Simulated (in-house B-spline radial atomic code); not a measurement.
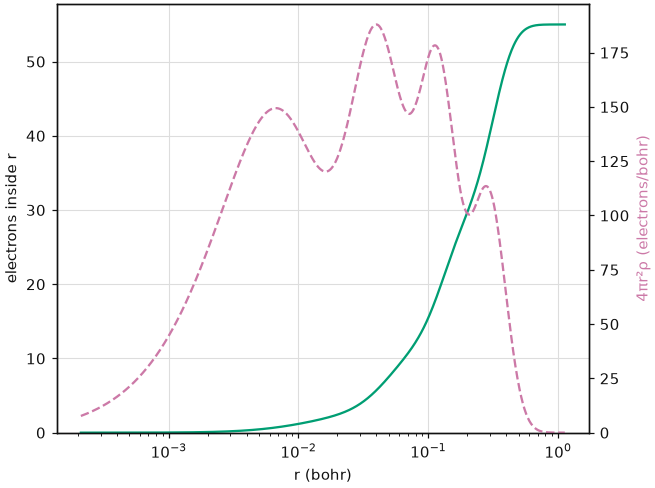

The americium ion Am⁴⁰⁺ in the configuration [Kr] 4d10 4f9 (high spin). Computed with an in-house B-spline radial code: scalar-relativistic (spin-free one-electron X2C) LDA (Slater, VWN5), spin-polarised, spherical fractional occupations, Fermi nucleus, basis-set limit. Radial functions and radii carry no picture-change correction.

The plot shows the number of electrons inside radius r (solid) and the radial density 4πr²ρ (dashed).

Question: Read the plot.

Answer: The count levels off at 55 electrons. Half of them lie within 0.179 bohr, 90 % within 0.401 bohr and 99 % within 0.573 bohr. The radial density has minima at 0.016, 0.071 and 0.21 bohr, where the count stands at 2.0, 10.9 and 30.4; these part the shells that the density resolves.

The run behind this needed 0.24 s of wall time on one thread (processor not recorded).
